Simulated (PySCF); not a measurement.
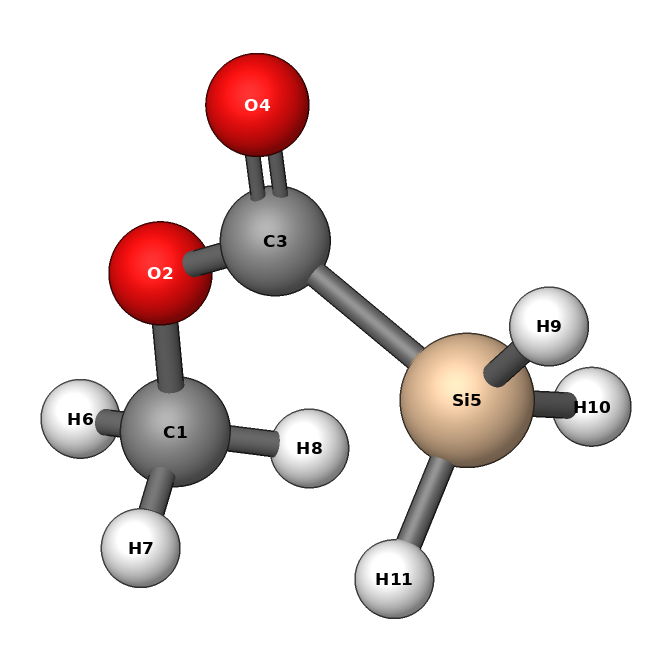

The questions are on isotropic NMR shieldings of the O atoms. Geometry: an end point of a reaction path computed with GFN2-xTB. Properties computed with GIAO PBE0/pcSseg-1 NMR shielding, non-relativistic, gas phase (PySCF 2.14.0).

Give the isotropic NMR shieldings of the O atoms atom by atom.

```
atom  σ (ppm)
  O2    105.0
  O4   −253.3
```

Time and hardware: the PBE0/pcSseg-1 NMR shielding run behind this (11 atoms in its input) took 5.7 s (wall time) on one thread of Arm Neoverse V2, with a peak memory of 0.59 GiB. The host was shared with other jobs, which can slow a run.
